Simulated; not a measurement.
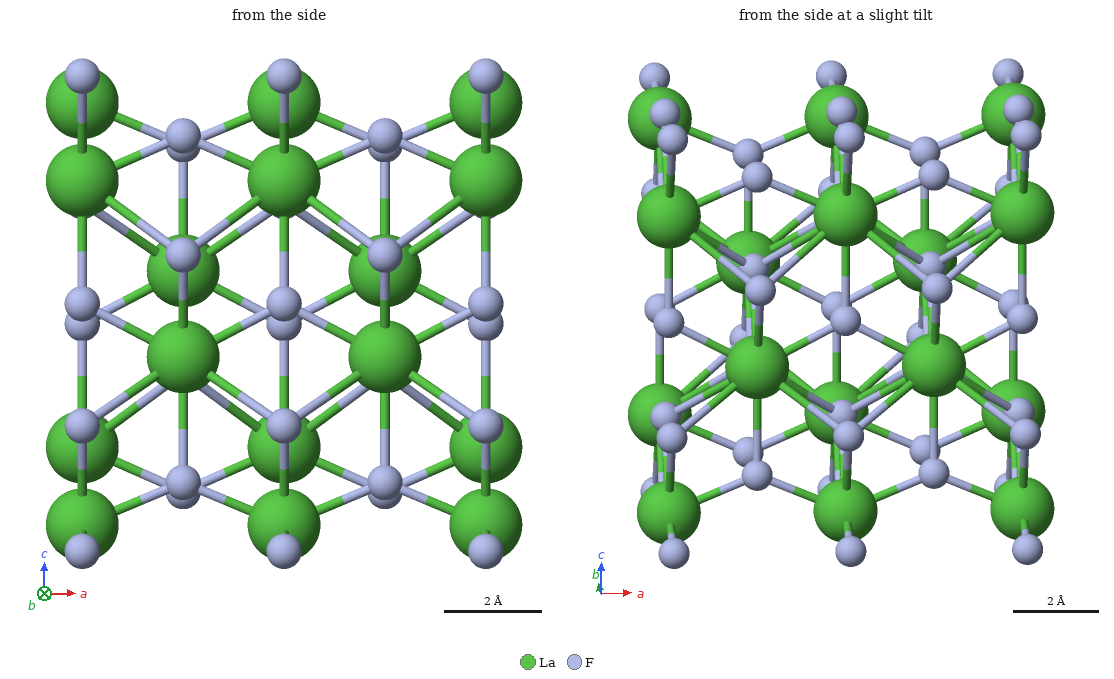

A ball-and-stick picture of a periodic slab, seen from the side and from the side at a slight tilt. The surface normal points up in side views; the vacuum is left out. 2×1 cells are drawn in the plane, with atoms at the edges repeated.

The cell holds 6 La, 18 F. The slab was cut from bulk LaF3 (P6_3/mmc).

Which species face the vacuum on either side?

The top face ends in F, the bottom face in F. The two faces are alike.

How far does the slab extend along the normal?

About 10 Å from the lowest to the highest atom.

Which (hkl) is this?

(1 0 0).

Results below were computed with DFT PBE, scalar-relativistic, plane waves, PAW; the settings were wavefunction cutoff 420 eV, k-grid 6×4×1, Gaussian smearing of 0.05 eV, no spin polarisation.

Give the band edges against the vacuum level at the top face.

The valence edge lies 7.28 eV below it (ionisation potential) and the conduction edge 1.89 eV (electron affinity). These are Kohn-Sham band edges, only estimates of the true removal and addition energies, and on cut faces they can belong to dangling-bond states in place of the bulk bands.

The initial geometry was a structure type filled with these elements by a generator (whether the compound takes this form wasn't checked); a slab was cut from it. The atoms were relaxed in a fixed cell with DFT PBE, scalar-relativistic, plane waves, PAW.

The PBE relaxation behind this (24 atoms in its input) took 6.4 min of wall time on 4 threads of Arm Neoverse V2, with a peak memory of 2.3 GiB. Launch command: `dft run input.yaml --threads 4 --pin off --max-ram 10240MiB --backend cpu --events-out ev --progress --plain --runs-dir out`. The host was shared, and the program was a development build.
